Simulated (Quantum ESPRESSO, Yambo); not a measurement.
Related calculations, starting from BP (honeycomb monolayer).

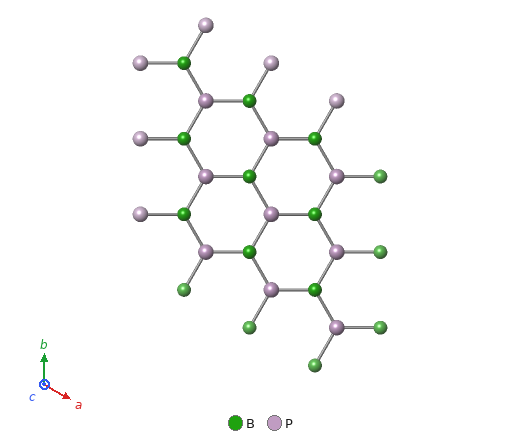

The structure (boron green, phosphorus pink). 3×3×1 cells are drawn. Some periodic images of atoms are drawn too.

The cell holds 2 atoms: 1 B and 1 P. Its edges and angles: a = 3.213 Å, b = 3.213 Å, c = 14.000 Å, α = 90.0°, β = 90.0°, γ = 120.0°. Vacuum lies along c.

```xyz
2
Lattice="3.2130 0.0000 0.0000 -1.6065 2.7825 0.0000 0.0000 0.0000 14.0000" Properties=species:S:1:pos:R:3
B     0.0000    1.8550    7.0000
P     1.6065    0.9275    7.0000
```

The structure was relaxed with PBE. The runs that relaxed it are not among those shown.

Bethe-Salpeter runs on one mesh (6×6×1) under biaxial strain per length, each on levels shifted by its own G0W0 run. Program: Yambo 5.3.0.

| run | strain (%) | binding (eV) | lowest exciton (eV) |
| --- | --- | --- | --- |
| -2 % | -2 | 0.783 | 0.910 |
| +0 % | 0 | 0.863 | 0.981 |
| +1 % | 1 | 0.895 | 1.013 |
| +2 % | 2 | 0.924 | 1.041 |
| +4 % | 4 | 0.970 | 1.086 |

Q: Fit the last column against the strain by a parabola and predict the withheld run, -1 % (strain = -1). How good is the prediction?

A parabola y = a + b x + c x² by least squares on 5 rows; the slopes between neighbouring rows, +0.0355, +0.0322, +0.0276 and +0.0229 eV per %, show how far the series bends.

lowest exciton: 0.981 +0.0327 x −0.00161 x² eV, with an r.m.s. residual of 0.000 eV. It predicts 0.947 eV; the run gave 0.947 eV, a miss of +0.000 eV, 0 % of the range of the series. The prediction is good.

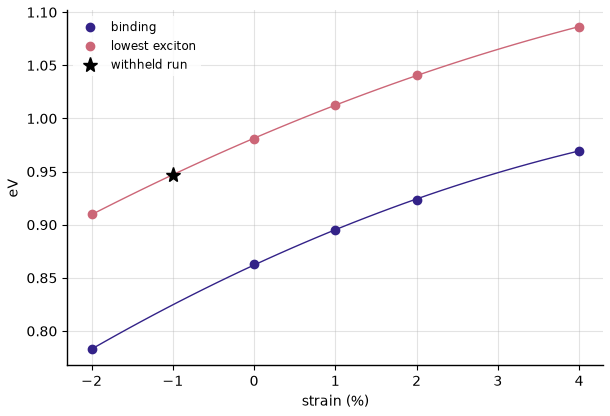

The fit and the withheld run.

At zero strain the line moves by +33 meV per % and the binding by +35, so the direct gap moves by their sum, +68. One mesh does not settle the size of the binding.

Limits: not at the basis limit.

Measured cost of this study's runs, whether or not they are used above (PBE, BP, 2 atoms, cutoff 68 Ry), on shared hosts:

| program | run | k-mesh | bands | hardware | runs | wall time |
| --- | --- | --- | --- | --- | --- | --- |
| Quantum ESPRESSO's pw.x | SCF | 12×12×1 | – | 4 MPI ranks of Arm Neoverse V1 | 6 | 6.6 to 9.4 s each |
| Quantum ESPRESSO's pw.x | states at fixed density | 6×6×1 | 62 | 4 MPI ranks of Arm Neoverse V1 | 6 | 7.4 to 9.7 s each |

Each time is that of one step. Some steps read the files of earlier runs, which need not all be listed here.

[Paths, hosts, dates, memory and timing lines, banners, echoed tables and standing remarks are left out of the program output.]

[Logs are printed without paths, hosts, clocks, repeated set-up lines and the standing remarks that a program may print on its own settings, such as how far it seeks lower states.]

[Runs of the session that timed out or met a known fault of the program may be left out.]

[Hosts, paths, dates, database ids (printed as entryN), source tags and the programs' standing remarks are cut or masked in the printed files.]

[This study's Quantum ESPRESSO runs used version 7.5.]
